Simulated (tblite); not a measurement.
# Run report: C$_{6}$H$_{8}$F$_{3}$OP, geometry relaxation

- system: C$_{6}$H$_{8}$F$_{3}$OP
- method: GFN2-xTB geometry optimisation, gas phase (tblite 0.8.0)

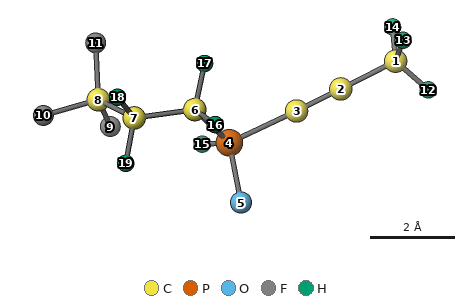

The structure as given in the input (ball-and-stick view, seen at a tilt; atoms are numbered from 1 in the order of the input).

## Input file
```
{"job": {"kind": "relax", "xc": "GFN2-xTB", "basis": "xTB"}, "charge": 0, "multiplicity": 1}
C      4.300500    -0.191700    -0.403500
C      2.840800    -0.391300    -0.557900
C      1.662200    -0.553400    -0.653400
P     -0.114500    -0.757700    -0.799200
O     -0.344400    -2.263500    -0.844300
C     -0.860500    -0.165200     0.700000
C     -2.310200     0.098400     0.695200
C     -2.823800     1.103300    -0.264300
F     -2.569600     0.772800    -1.564300
F     -4.230200     1.102300    -0.127000
F     -2.455800     2.384100     0.059000
H      4.882300    -0.976100    -0.892100
H      4.471300    -0.082100     0.681200
H      4.591400     0.793800    -0.859400
H     -0.556900    -0.218700    -1.982800
H     -0.651000    -0.930600     1.517400
H     -0.307100     0.750200     1.071000
H     -2.677700     0.404900     1.716400
H     -2.856800    -0.870200     0.515700
```

The first line tells a small driver script what to run in tblite; the rest is the geometry in Å.

Run on 1 CPU thread, shared host.

Run as:
```bash
OMP_NUM_THREADS=1 python <driver script> task.json out
```

## What the program printed
```
step      E/eV     max force
  0   -1025.25714    5.319
  1   -1025.65729    4.620
  2   -1025.84517    3.638
  3   -1025.93485    2.335
  4   -1026.00366    0.666
  5   -1026.04488    0.565
  6   -1026.06258    0.367
  7   -1026.07639    0.225
  8   -1026.08600    0.199
  9   -1026.09444    0.205
 10   -1026.10285    0.236
 11   -1026.11197    0.222
 12   -1026.12208    0.245
 13   -1026.13317    0.242
 14   -1026.14371    0.220
 15   -1026.15221    0.207
 16   -1026.15927    0.221
 17   -1026.16645    0.244
 18   -1026.17381    0.194
 19   -1026.18008    0.156
 20   -1026.18464    0.128
 21   -1026.18806    0.151
 22   -1026.19097    0.121
 23   -1026.19355    0.104
 24   -1026.19592    0.105
 25   -1026.19847    0.139
 26   -1026.20124    0.149
 27   -1026.20369    0.097
 28   -1026.20562    0.109
 29   -1026.20729    0.104
 30   -1026.20903    0.124
 31   -1026.21072    0.104
 32   -1026.21186    0.073
 33   -1026.21260    0.059
 34   -1026.21338    0.061
 35   -1026.21441    0.079
 36   -1026.21545    0.076
 37   -1026.21629    0.071
 38   -1026.21702    0.062
 39   -1026.21789    0.064
 40   -1026.21886    0.071
 41   -1026.21959    0.056
 42   -1026.22000    0.051
 43   -1026.22036    0.052
 44   -1026.22097    0.076
 45   -1026.22192    0.089
 46   -1026.22308    0.088
 47   -1026.22415    0.069
 48   -1026.22513    0.075
 49   -1026.22635    0.092
 50   -1026.22824    0.134
 51   -1026.23073    0.134
 52   -1026.23306    0.133
 53   -1026.23519    0.145
 54   -1026.23764    0.160
 55   -1026.24085    0.169
 56   -1026.24409    0.145
 57   -1026.24785    0.107
 58   -1026.25125    0.131
 59   -1026.25425    0.146
 60   -1026.25612    0.132
 61   -1026.25820    0.092
 62   -1026.25981    0.066
 63   -1026.26093    0.060
 64   -1026.26176    0.082
 65   -1026.26259    0.050
 66   -1026.26311    0.047
 67   -1026.26344    0.042
 68   -1026.26366    0.032
 69   -1026.26389    0.034
 70   -1026.26415    0.042
 71   -1026.26445    0.049
 72   -1026.26482    0.047
 73   -1026.26525    0.058
 74   -1026.26572    0.057
 75   -1026.26621    0.049
 76   -1026.26666    0.046
 77   -1026.26706    0.048
 78   -1026.26741    0.053
 79   -1026.26779    0.049
 80   -1026.26818    0.039
 81   -1026.26846    0.032
 82   -1026.26863    0.032
 83   -1026.26878    0.034
 84   -1026.26900    0.039
 85   -1026.26933    0.043
 86   -1026.26972    0.049
 87   -1026.27004    0.037
 88   -1026.27024    0.032
 89   -1026.27038    0.034
 90   -1026.27054    0.028
 91   -1026.27075    0.034
 92   -1026.27094    0.034
 93   -1026.27108    0.025
 94   -1026.27118    0.022
 95   -1026.27129    0.024
 96   -1026.27144    0.038
 97   -1026.27162    0.044
 98   -1026.27180    0.034
 99   -1026.27196    0.030
100   -1026.27211    0.027
101   -1026.27224    0.028
102   -1026.27236    0.028
103   -1026.27245    0.025
104   -1026.27255    0.022
105   -1026.27265    0.024
106   -1026.27274    0.025
107   -1026.27282    0.029
108   -1026.27290    0.029
109   -1026.27302    0.026
110   -1026.27316    0.023
111   -1026.27330    0.026
112   -1026.27345    0.029
113   -1026.27368    0.037
114   -1026.27399    0.044
115   -1026.27434    0.058
116   -1026.27459    0.044
117   -1026.27477    0.021
118   -1026.27484    0.021
119   -1026.27493    0.019
120   -1026.27500    0.015
121   -1026.27504    0.015
122   -1026.27506    0.010
123   -1026.27508    0.009
```

## Trajectory as extended XYZ (Å, eV, eV/Å), 11 of the 124 frames kept, from step=0 to step=123
```
19
Properties=species:S:1:pos:R:3:forces:R:3 step=0 energy=-1025.25714
C     4.3005   -0.1917   -0.4035   -0.9730   0.9970  -0.0640
C     2.8408   -0.3913   -0.5579    2.3780   0.2710   0.0180
C     1.6622   -0.5534   -0.6534   -1.9450   0.6490  -0.1550
P    -0.1145   -0.7577   -0.7992    1.1290  -5.1200  -0.8980
O    -0.3444   -2.2635   -0.8443   -0.0390   2.5880  -0.1570
C    -0.8605   -0.1652    0.7000    1.6410   1.5220   2.6290
C    -2.3102    0.0984    0.6952   -1.8130  -1.3260   1.3640
C    -2.8238    1.1033   -0.2643   -1.7850   0.5140  -0.1530
F    -2.5696    0.7728   -1.5643   -0.2190   0.9790   1.2300
F    -4.2302    1.1023   -0.1270    1.5880   0.2470  -0.5310
F    -2.4558    2.3841    0.0590   -0.1270  -1.2670  -0.9810
H     4.8823   -0.9761   -0.8921   -0.2200   0.0600   0.3850
H     4.4713   -0.0821    0.6812    0.2460  -0.4050  -0.4870
H     4.5914    0.7938   -0.8594   -0.3570  -0.8400   0.2370
H    -0.5569   -0.2187   -1.9828    0.2300   0.5210   0.1480
H    -0.6510   -0.9306    1.5174   -0.0670   0.4550  -1.1240
H    -0.3071    0.7502    1.0710   -0.4140  -0.5410  -0.4560
H    -2.6777    0.4049    1.7164    0.4030  -0.0070  -0.7550
H    -2.8568   -0.8702    0.5157    0.3440   0.7030  -0.2500
19
Properties=species:S:1:pos:R:3:forces:R:3 step=12 energy=-1026.12208
C     4.2402   -0.1589   -0.4033    0.0270   0.0210   0.0300
C     2.8215   -0.3629   -0.5489   -0.0340  -0.0600   0.0440
C     1.6276   -0.5040   -0.6366    0.0050  -0.0830   0.1450
P    -0.0893   -0.8902   -0.7746    0.0180   0.1290  -0.1600
O    -0.4094   -2.3124   -0.8849   -0.0900  -0.0350  -0.0380
C    -0.8288   -0.1237    0.7310    0.2400   0.0330  -0.0390
C    -2.3399    0.0498    0.7262    0.0740  -0.1800   0.1140
C    -2.8677    1.0863   -0.2456    0.0330  -0.1030   0.0980
F    -2.5725    0.8088   -1.5243    0.0550   0.1010   0.0970
F    -4.2045    1.1633   -0.1798   -0.0750   0.0040   0.0090
F    -2.4135    2.3231    0.0171    0.1020  -0.1130  -0.1260
H     4.7919   -0.9812   -0.8571   -0.0510   0.0060  -0.0640
H     4.4939   -0.1218    0.6556   -0.0050   0.0340   0.0270
H     4.5341    0.7787   -0.8730    0.0160  -0.0070  -0.0190
H    -0.4369   -0.1274   -1.8717   -0.0540   0.0220  -0.0750
H    -0.5586   -0.8719    1.4870   -0.0850   0.0900   0.1050
H    -0.3191    0.8035    0.9794    0.0090   0.1670  -0.0480
H    -2.6661    0.3530    1.7233   -0.0960   0.0510   0.0290
H    -2.8126   -0.9028    0.4879   -0.0880  -0.0790  -0.1300
19
Properties=species:S:1:pos:R:3:forces:R:3 step=25 energy=-1026.19847
C     4.2092   -0.1613   -0.3914    0.0390  -0.0020   0.0190
C     2.7873   -0.3807   -0.4730    0.0650  -0.0830  -0.0270
C     1.6052   -0.6034   -0.5396    0.0590  -0.0390  -0.0480
P    -0.1204   -0.8689   -0.7834   -0.0390  -0.0040   0.0520
O    -0.5753   -2.2457   -0.9730   -0.0040   0.0120   0.0630
C    -0.8057   -0.0640    0.7249   -0.1150   0.0610   0.0500
C    -2.3268   -0.0216    0.7360   -0.0860   0.0340  -0.0500
C    -2.8310    1.0351   -0.2226   -0.0450   0.0030  -0.0170
F    -2.5475    0.7491   -1.5020    0.0220   0.0010   0.0140
F    -4.1590    1.1955   -0.1589   -0.0540  -0.0320   0.0380
F    -2.2982    2.2444    0.0255    0.0080  -0.0270  -0.0380
H     4.7322   -0.9856   -0.8767   -0.0100   0.0260  -0.0110
H     4.5278   -0.1104    0.6488   -0.0310   0.0050   0.0300
H     4.4735    0.7729   -0.8868   -0.0230  -0.0200  -0.0080
H    -0.3659   -0.0506   -1.8661    0.0080   0.1090  -0.0530
H    -0.4612   -0.6818    1.5595    0.0540  -0.0280  -0.0120
H    -0.3915    0.9366    0.8399    0.0570   0.0350   0.0220
H    -2.7206    0.2327    1.7247    0.0600  -0.0360  -0.0180
H    -2.7419   -0.9832    0.4218    0.0330  -0.0140  -0.0060
19
Properties=species:S:1:pos:R:3:forces:R:3 step=37 energy=-1026.21629
C     4.2173   -0.1879   -0.3892   -0.0130   0.0040   0.0170
C     2.8036   -0.4520   -0.4867    0.0000  -0.0110  -0.0200
C     1.6172   -0.6494   -0.5604    0.0150   0.0090  -0.0040
P    -0.1248   -0.8262   -0.7789    0.0020   0.0170   0.0100
O    -0.6474   -2.1816   -0.9500    0.0030   0.0480  -0.0310
C    -0.7929   -0.0100    0.7316   -0.0160  -0.0290   0.0210
C    -2.3150   -0.0267    0.7290   -0.0050  -0.0060   0.0130
C    -2.8490    1.0156   -0.2254   -0.0130  -0.0150  -0.0010
F    -2.5817    0.7145   -1.5052    0.0110   0.0240   0.0010
F    -4.1772    1.1614   -0.1365   -0.0190   0.0030   0.0070
F    -2.3176    2.2304   -0.0012   -0.0520   0.0010  -0.0480
H     4.7870   -0.9843   -0.8685   -0.0400   0.0280   0.0140
H     4.5101   -0.1188    0.6583    0.0090  -0.0160  -0.0090
H     4.4362    0.7602   -0.8816    0.0350  -0.0380   0.0030
H    -0.3358    0.0204   -1.8551   -0.0010  -0.0020  -0.0020
H    -0.4345   -0.6408    1.5513    0.0400   0.0290   0.0310
H    -0.3996    0.9991    0.8625   -0.0040  -0.0570  -0.0140
H    -2.7225    0.1864    1.7196    0.0050   0.0250   0.0060
H    -2.6831   -1.0011    0.3941    0.0420  -0.0120   0.0060
19
Properties=species:S:1:pos:R:3:forces:R:3 step=49 energy=-1026.22635
C     4.2263   -0.2220   -0.3796   -0.0170  -0.0040  -0.0010
C     2.8115   -0.4612   -0.4982   -0.0300   0.0130  -0.0140
C     1.6253   -0.6522   -0.5856   -0.0860   0.0180   0.0270
P    -0.1253   -0.7760   -0.7887    0.0230   0.0770  -0.0290
O    -0.6891   -2.1063   -1.0147    0.0230   0.0410   0.0310
C    -0.7731    0.0256    0.7440    0.0350  -0.0180  -0.0420
C    -2.2948   -0.0202    0.7411    0.0120  -0.0230   0.0110
C    -2.8790    0.9784   -0.2329   -0.0310  -0.0050   0.0000
F    -2.6168    0.6711   -1.5110    0.0460  -0.0420  -0.0020
F    -4.2131    1.0611   -0.1280    0.0000  -0.0030   0.0120
F    -2.4084    2.2231   -0.0447    0.0060  -0.0020   0.0190
H     4.7824   -1.0253   -0.8565    0.0370  -0.0610   0.0020
H     4.5014   -0.1616    0.6709    0.0420  -0.0370   0.0610
H     4.4810    0.7193   -0.8624   -0.0030   0.0460  -0.0400
H    -0.3194    0.1202   -1.8296    0.0030  -0.0120   0.0150
H    -0.3958   -0.5796    1.5754   -0.0090  -0.0190  -0.0380
H    -0.3811    1.0367    0.8570   -0.0730   0.0130  -0.0270
H    -2.7181    0.1924    1.7244    0.0370   0.0560   0.0410
H    -2.6237   -1.0144    0.4268   -0.0130  -0.0380  -0.0260
19
Properties=species:S:1:pos:R:3:forces:R:3 step=62 energy=-1026.25981
C     4.2544   -0.3520   -0.3443    0.0240  -0.0120   0.0180
C     2.8240   -0.4414   -0.4984   -0.0120   0.0140  -0.0280
C     1.6264   -0.5017   -0.6179    0.0110   0.0100  -0.0240
P    -0.1211   -0.5589   -0.8696   -0.0160   0.0170   0.0190
O    -0.6990   -1.8628   -1.1864    0.0490  -0.0270   0.0030
C    -0.7560    0.1450    0.7091   -0.0460   0.0330   0.0340
C    -2.2651   -0.0177    0.8069    0.0010  -0.0300   0.0360
C    -2.9647    0.8304   -0.2299    0.0480  -0.0130   0.0170
F    -2.6284    0.4834   -1.4811   -0.0150  -0.0150   0.0150
F    -4.2978    0.7454   -0.1438   -0.0080  -0.0050  -0.0160
F    -2.6596    2.1341   -0.1153    0.0000   0.0550   0.0200
H     4.7335   -1.2073   -0.8188   -0.0110  -0.0250   0.0270
H     4.5138   -0.3329    0.7137    0.0000  -0.0410   0.0060
H     4.6276    0.5593   -0.8097   -0.0450   0.0290  -0.0280
H    -0.2762    0.4159   -1.8406    0.0030   0.0100  -0.0460
H    -0.2823   -0.4410    1.5041    0.0050   0.0340  -0.0190
H    -0.4649    1.1895    0.8205    0.0440   0.0020   0.0050
H    -2.6281    0.2775    1.7937   -0.0600   0.0170  -0.0130
H    -2.5461   -1.0556    0.6155    0.0270  -0.0530  -0.0270
19
Properties=species:S:1:pos:R:3:forces:R:3 step=74 energy=-1026.26572
C     4.2540   -0.3958   -0.3347   -0.0180   0.0050  -0.0180
C     2.8228   -0.4420   -0.5040    0.0140   0.0280   0.0030
C     1.6257   -0.4325   -0.6395    0.0070  -0.0150   0.0060
P    -0.1215   -0.4944   -0.8838    0.0260   0.0250   0.0000
O    -0.6746   -1.8083   -1.2043    0.0070  -0.0040   0.0170
C    -0.7536    0.1955    0.7073    0.0190   0.0020  -0.0220
C    -2.2530   -0.0215    0.8214   -0.0230  -0.0160  -0.0130
C    -2.9793    0.7904   -0.2239   -0.0150   0.0320  -0.0070
F    -2.6255    0.4431   -1.4695   -0.0140   0.0230  -0.0130
F    -4.3101    0.6636   -0.1461    0.0120  -0.0200   0.0000
F    -2.7201    2.1060   -0.1159    0.0010   0.0150  -0.0090
H     4.7108   -1.2646   -0.8078   -0.0060   0.0050   0.0250
H     4.5034   -0.3898    0.7266   -0.0010  -0.0160  -0.0300
H     4.6468    0.5094   -0.7987    0.0060  -0.0200   0.0150
H    -0.2809    0.4828   -1.8556   -0.0200  -0.0230   0.0030
H    -0.2488   -0.3767    1.4915    0.0200   0.0160   0.0150
H    -0.4841    1.2460    0.8109    0.0020   0.0230   0.0130
H    -2.6401    0.2711    1.7994    0.0160  -0.0160   0.0200
H    -2.4817   -1.0730    0.6344   -0.0340  -0.0450  -0.0070
19
Properties=species:S:1:pos:R:3:forces:R:3 step=86 energy=-1026.26972
C     4.2587   -0.4307   -0.3301    0.0040  -0.0020  -0.0020
C     2.8298   -0.4121   -0.5117    0.0040   0.0010   0.0080
C     1.6349   -0.3684   -0.6575   -0.0140  -0.0020   0.0070
P    -0.1121   -0.4495   -0.8853    0.0070  -0.0030  -0.0010
O    -0.6431   -1.7802   -1.1757    0.0040   0.0160  -0.0010
C    -0.7505    0.2431    0.7020   -0.0200   0.0020  -0.0320
C    -2.2413   -0.0348    0.8166   -0.0250   0.0090  -0.0300
C    -2.9966    0.7672   -0.2190   -0.0220   0.0180   0.0300
F    -2.6363    0.4488   -1.4716   -0.0140   0.0220   0.0420
F    -4.3223    0.5944   -0.1399    0.0230  -0.0150   0.0000
F    -2.7818    2.0897   -0.0943   -0.0030  -0.0060  -0.0130
H     4.6726   -1.3207   -0.8010    0.0250  -0.0180  -0.0050
H     4.4978   -0.4456    0.7326    0.0010  -0.0020   0.0060
H     4.7049    0.4533   -0.7833    0.0030   0.0130  -0.0090
H    -0.3083    0.5051   -1.8718    0.0150  -0.0150   0.0050
H    -0.2145   -0.2947    1.4897   -0.0160  -0.0070   0.0140
H    -0.5299    1.3061    0.7963    0.0140   0.0130  -0.0150
H    -2.6347    0.2289    1.8014    0.0060  -0.0190  -0.0250
H    -2.4371   -1.0908    0.6102    0.0100  -0.0070   0.0210
19
Properties=species:S:1:pos:R:3:forces:R:3 step=98 energy=-1026.27180
C     4.2712   -0.4417   -0.3308    0.0020   0.0000  -0.0110
C     2.8414   -0.4158   -0.5114   -0.0060  -0.0080   0.0170
C     1.6448   -0.3648   -0.6439    0.0210  -0.0070  -0.0040
P    -0.1011   -0.4482   -0.8825   -0.0150  -0.0040   0.0140
O    -0.6304   -1.7820   -1.1619    0.0030  -0.0010  -0.0030
C    -0.7568    0.2619    0.6901   -0.0090   0.0000   0.0100
C    -2.2439   -0.0371    0.8072    0.0090  -0.0060  -0.0070
C    -3.0167    0.7714   -0.2089    0.0050  -0.0020   0.0120
F    -2.6555    0.4806   -1.4680    0.0160   0.0140   0.0240
F    -4.3382    0.5751   -0.1275   -0.0020  -0.0050  -0.0030
F    -2.8209    2.0947   -0.0626   -0.0150  -0.0060  -0.0040
H     4.6839   -1.3334   -0.8016   -0.0040   0.0020   0.0020
H     4.5101   -0.4588    0.7325   -0.0010   0.0060  -0.0130
H     4.7215    0.4407   -0.7849   -0.0080  -0.0030   0.0090
H    -0.2929    0.4902   -1.8847   -0.0030   0.0020   0.0090
H    -0.2236   -0.2579    1.4928    0.0130   0.0160  -0.0200
H    -0.5472    1.3293    0.7663   -0.0050  -0.0150   0.0010
H    -2.6343    0.1989    1.8001    0.0050   0.0100  -0.0320
H    -2.4210   -1.0941    0.5874   -0.0050   0.0070  -0.0020
19
Properties=species:S:1:pos:R:3:forces:R:3 step=111 energy=-1026.27330
C     4.2777   -0.4689   -0.3256   -0.0020  -0.0050  -0.0060
C     2.8474   -0.4261   -0.4991    0.0010   0.0060   0.0060
C     1.6533   -0.3527   -0.6430   -0.0080   0.0030   0.0100
P    -0.0930   -0.4251   -0.8867    0.0150  -0.0070  -0.0050
O    -0.6200   -1.7596   -1.1678   -0.0200   0.0100   0.0060
C    -0.7572    0.2945    0.6781   -0.0040  -0.0020  -0.0130
C    -2.2356   -0.0372    0.8064   -0.0070  -0.0020  -0.0030
C    -3.0353    0.7566   -0.1994   -0.0100  -0.0030  -0.0070
F    -2.6464    0.5144   -1.4600    0.0160  -0.0080  -0.0040
F    -4.3457    0.4915   -0.1350   -0.0040   0.0050  -0.0170
F    -2.9084    2.0844   -0.0239   -0.0050  -0.0010   0.0200
H     4.6755   -1.3646   -0.8001    0.0070  -0.0180  -0.0080
H     4.5280   -0.4896    0.7346   -0.0210   0.0080  -0.0020
H     4.7341    0.4076   -0.7834    0.0040   0.0150   0.0010
H    -0.2802    0.5147   -1.8883    0.0010  -0.0090  -0.0060
H    -0.2037   -0.1932    1.4861   -0.0010   0.0120   0.0030
H    -0.5789    1.3688    0.7289    0.0190  -0.0030   0.0170
H    -2.6261    0.1903    1.8001    0.0090   0.0080   0.0120
H    -2.3955   -1.0965    0.5860    0.0100  -0.0100  -0.0040
19
Properties=species:S:1:pos:R:3:forces:R:3 step=123 energy=-1026.27508
C     4.2776   -0.4872   -0.3270    0.0040  -0.0010  -0.0050
C     2.8476   -0.4374   -0.4977    0.0020   0.0010   0.0010
C     1.6530   -0.3613   -0.6349    0.0000  -0.0040  -0.0010
P    -0.0919   -0.4133   -0.8884   -0.0070   0.0020   0.0010
O    -0.6404   -1.7417   -1.1576    0.0040   0.0000   0.0010
C    -0.7555    0.3254    0.6687   -0.0010  -0.0020   0.0030
C    -2.2269   -0.0331    0.8083   -0.0020   0.0010   0.0060
C    -3.0460    0.7458   -0.1934    0.0060  -0.0010   0.0020
F    -2.6012    0.5771   -1.4482    0.0040   0.0000  -0.0040
F    -4.3384    0.4011   -0.1862   -0.0070  -0.0030  -0.0010
F    -3.0065    2.0708    0.0379    0.0020   0.0050   0.0000
H     4.6701   -1.3857   -0.8016    0.0060  -0.0020   0.0030
H     4.5270   -0.5071    0.7335   -0.0050   0.0020  -0.0050
H     4.7369    0.3878   -0.7859    0.0020   0.0000   0.0050
H    -0.2549    0.5142   -1.9048   -0.0030   0.0040  -0.0010
H    -0.1906   -0.1418    1.4810    0.0030  -0.0010   0.0000
H    -0.5917    1.4025    0.7087   -0.0030  -0.0030  -0.0080
H    -2.6134    0.1893    1.8047   -0.0020  -0.0010   0.0060
H    -2.3646   -1.0964    0.5905   -0.0010   0.0030  -0.0030
```

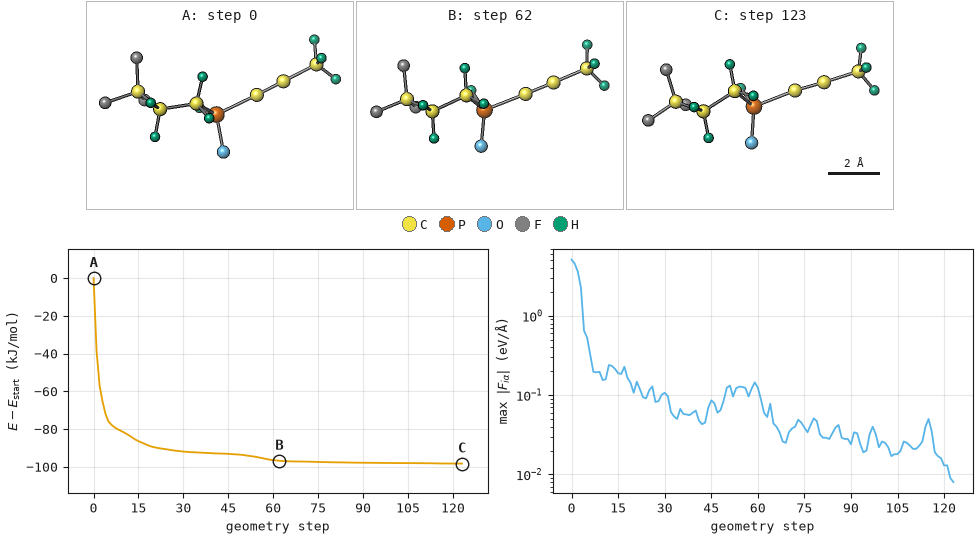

Frames of the relaxation (ball-and-stick view, seen at a tilt) above the curves, on which the letters mark them (steps are counted from 0).

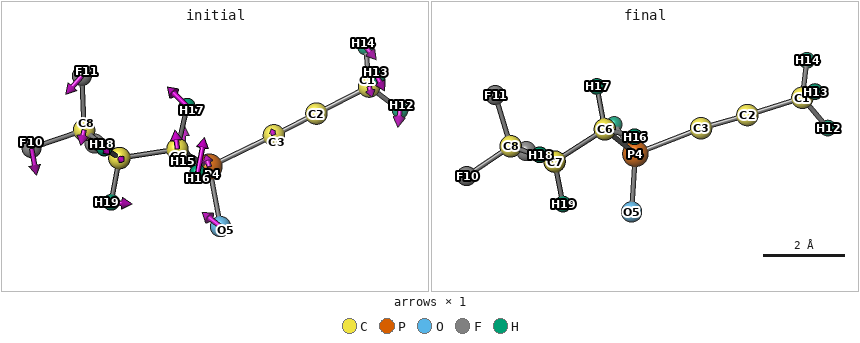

Before (left) and after (right) the relaxation, at one scale (ball-and-stick view, seen at a tilt). The pink arrows give the displacements, at true length. The atom that moves furthest after the best rigid fit is H16 (0.92 Å). Largest moves by element: H 0.92 Å, F 0.71 Å, O 0.67 Å, C 0.50 Å, P 0.35 Å. Distances before and after: C8–F10 1.413 → 1.338 Å, P4–C6 1.776 → 1.847 Å, P4–O5 1.524 → 1.462 Å, C6–C7 1.473 → 1.521 Å. Among the angles that change: C3–P4–O5 105.3° → 115.1°, C6–P4–H15 117.5° → 108.0°, P4–C6–C7 118.0° → 109.3°. After 123 geometry steps the energy has fallen by 98.2 kJ/mol. The largest force component goes from 5.1 to 0.008 eV/Å. (Atoms are counted from 1 in the order of the input.)

## Summary

```csv
quantity,value
outcome,converged
total energy,−1026.2751 eV
wall time,1.1 s
peak memory,0.18 GiB
```

Hardware: one thread of Arm Neoverse V1. The machine was shared with other jobs.
